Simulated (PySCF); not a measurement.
Core-level calculation, with input and output: C4H15OPSi2

The run: core-level calculation of C4H15OPSi2. Method and program: delta-SCF UKS SCAN, pcX-2 on the ionised atom, pcseg-1 elsewhere, spin-free X2C (PySCF 2.14.0).

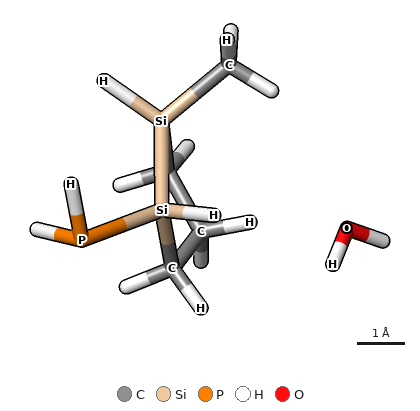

Figure 1. The input geometry (stick view, seen at a tilt).

Key numbers:

```tsv
quantity	value
outcome	converged
hardware	1 CPU thread, shared host
wall time	45 s
peak memory	0.54 GiB
```

Input:
```
{"job": {"kind": "xps", "holes": 2}, "charge": 0, "multiplicity": 1, "parts": [{"atoms": "0-19", "charge": 0, "multiplicity": 1}, {"atoms": "20-22", "charge": 0, "multiplicity": 1}]}
C     -1.738451    -2.059590    -0.042297
Si    -0.705103    -1.037577    -1.270661
C     -1.178295     0.798922    -1.368696
C     -0.401402     1.643608    -0.374236
C      1.139437     1.460841    -0.501040
Si     1.436760    -0.429876    -0.571833
P      3.327732    -0.848076    -1.743750
H     -2.754835    -2.117944    -0.334301
H     -1.366710    -3.103687     0.087427
H     -1.668803    -1.613834     0.932903
H     -0.790903    -1.793556    -2.571870
H     -0.882110     1.193274    -2.355850
H     -2.246383     0.967781    -1.277758
H     -0.630456     2.699364    -0.491403
H     -0.662725     1.353126     0.664065
H      1.512410     1.897405    -1.437347
H      1.634920     1.982086     0.293479
H      1.825706    -0.906674     0.757948
H      3.044973    -2.132944    -2.028003
H      2.818497    -0.448513    -2.941196
O     -0.371162     0.739674     3.001358
H      0.561731     0.994803     2.976931
H     -0.798569     1.291231     3.643546
```

The first line tells a small driver script what to run in PySCF; the rest is the geometry in Å.

Launched with:
```bash
OMP_NUM_THREADS=1 python <driver script> task.json out
```

Log:
```
ground state, core basis on atom 3 (C), 230 functions
  cycle   1  E = -1158.61591224  |g| = 8.90e-01
  cycle   2  E = -1158.38575332  |g| = 1.33e+00
  cycle   3  E = -1158.79840715  |g| = 1.06e-01
  cycle   4  E = -1158.80104831  |g| = 4.50e-02
  cycle   5  E = -1158.80161565  |g| = 1.38e-02
  cycle   6  E = -1158.80167286  |g| = 4.69e-03
  cycle   7  E = -1158.80167750  |g| = 1.40e-03
  cycle   8  E = -1158.80167642  |g| = 4.77e-04
  E(ground) = -1158.89968531 Eh
hole in C 1s of atom 3
  cycle   1  E = -1147.56114061  |g| = 1.51e+00
  cycle   2  E = -1145.76302068  |g| = 2.26e+00
  cycle   3  E = -1148.00291152  |g| = 4.65e-01
  cycle   4  E = -1148.10264619  |g| = 2.40e-01
  cycle   5  E = -1148.13629673  |g| = 9.59e-02
  cycle   6  E = -1148.14083039  |g| = 2.15e-02
  cycle   7  E = -1148.14109910  |g| = 8.47e-03
  cycle   8  E = -1148.14115498  |g| = 3.23e-03
  cycle   9  E = -1148.14116336  |g| = 1.85e-03
  cycle  10  E = -1148.14116623  |g| = 7.30e-04
  cycle  11  E = -1148.14116683  |g| = 3.32e-04
  E(ion) = -1148.23805667 Eh   <S^2> = 0.7699   hole on atom = 1.000   binding energy = 290.118 eV
ground state, core basis on atom 20 (O), 230 functions
  cycle   1  E = -1158.83087591  |g| = 9.24e-02
  cycle   2  E = -1158.83086154  |g| = 1.96e-02
  cycle   3  E = -1158.83081095  |g| = 2.51e-02
  cycle   4  E = -1158.83094537  |g| = 2.33e-03
  cycle   5  E = -1158.83094360  |g| = 7.10e-04
  cycle   6  E = -1158.83094696  |g| = 6.49e-05
  E(ground) = -1158.92697054 Eh
hole in O 1s of atom 20
  cycle   1  E = -1138.22109129  |g| = 2.20e+00
  cycle   2  E = -1133.83201668  |g| = 2.79e+00
  cycle   3  E = -1137.19208769  |g| = 1.29e+00
  cycle   4  E = -1138.90691402  |g| = 4.52e-01
  cycle   5  E = -1138.03719696  |g| = 7.12e-01
  cycle   6  E = -1138.98343125  |g| = 1.46e-01
  cycle   7  E = -1138.99624620  |g| = 6.52e-02
  cycle   8  E = -1138.99780219  |g| = 3.93e-02
  cycle   9  E = -1138.99853273  |g| = 1.22e-02
  cycle  10  E = -1138.99862274  |g| = 5.64e-03
  cycle  11  E = -1138.99864572  |g| = 2.01e-03
  cycle  12  E = -1138.99864854  |g| = 7.41e-04
  cycle  13  E = -1138.99864683  |g| = 2.53e-04
  E(ion) = -1139.09614887 Eh   <S^2> = 0.7611   hole on atom = 1.000   binding energy = 539.624 eV
```

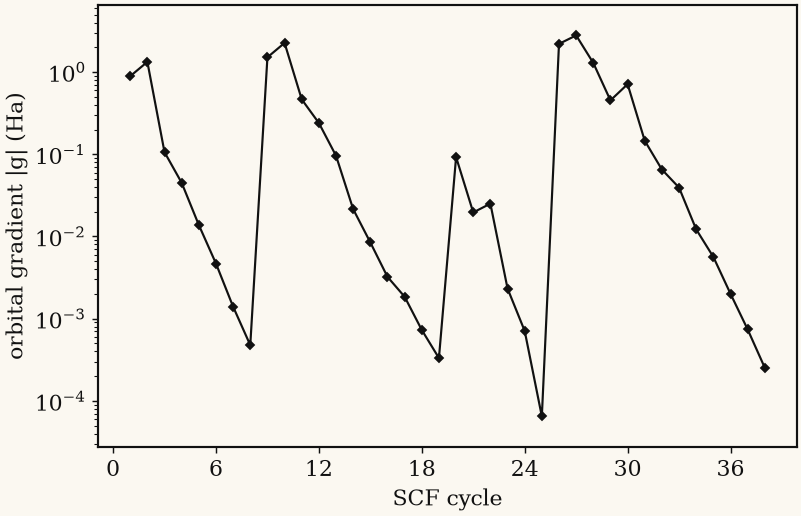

Figure 2. Convergence of the self-consistent field: orbital gradient |g| against the SCF cycle. All cycles printed in the log are drawn one after another.

Hardware: one thread of Arm Neoverse V2. The machine was shared with other jobs.
